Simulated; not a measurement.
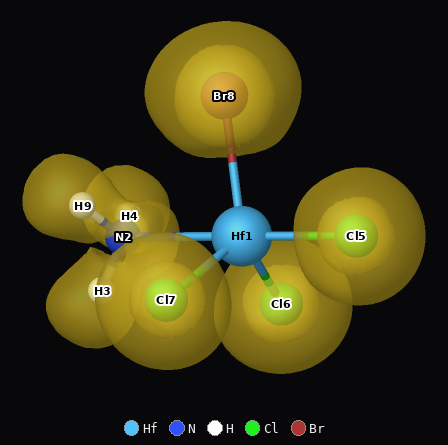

*BrCl₃H₃HfN. Isosurface of the electron localisation function at 0.75 (yellow), seen at a tilt. Core shells and regions of very low density are left out.*

Core potentials replace the inner electrons of Hf.

Level of theory: RKS PBE/def2-SVP.

The calculation's input:

```
crystal:
  periodic: [false, false, false]
  atoms:
    - { symbol: Hf, position_ang: [0.618778, -0.343339, -0.466757] }
    - { symbol: "N", position_ang: [-0.321426, -0.356462, 2.789051] }
    - { symbol: H, position_ang: [-1.172373, -0.814383, 3.140055] }
    - { symbol: H, position_ang: [-0.191694, 0.505733, 3.33412] }
    - { symbol: Cl, position_ang: [1.591715, -0.478902, -2.580442] }
    - { symbol: Cl, position_ang: [0.437787, 1.964439, -0.102564] }
    - { symbol: Cl, position_ang: [-1.457404, -1.388372, -0.745898] }
    - { symbol: Br, position_ang: [2.34168, -1.646641, 1.083505] }
    - { symbol: H, position_ang: [0.485738, -0.980474, 3.006531] }
basis:
  gaussian: { orbitals: def2-SVP }
hamiltonian:
  xc: pbe
relax:
  f_tol: 0.03
  max_steps: 50
output:
  orbitals: {}
```

Command:

```sh
dft run input.yaml --threads 4 --pin off --max-ram 5120MiB --backend cpu --events-out ev --progress --plain --runs-dir out
```

The fields are those of the run's last geometry, not of the input's.

### Where are the electrons localised?

The surface consists of one region wrapped around Br (its valence shell), three regions wrapped around Cl (the valence shell of each) and one joined region spread over several atoms (H, N), in which their bonds and any lone pairs are merged.

Values along some short contacts:
Hf–Cl (2.36 Å): the ELF peaks at about 0.85 in the valence shell of Cl, 0.8 Å from its nucleus, and is about 0.30 at the midpoint. Hf–N (2.44 Å): the ELF peaks at about 0.95 in the valence shell of N, 0.7 Å from its nucleus, and is about 0.20 at the midpoint.

The PBE/def2-SVP relaxation behind this (9 atoms in its input) took 38 s (wall time) on 4 threads of Arm Neoverse V2, with a peak memory of 0.25 GiB. The host was shared, and the program was a development build.
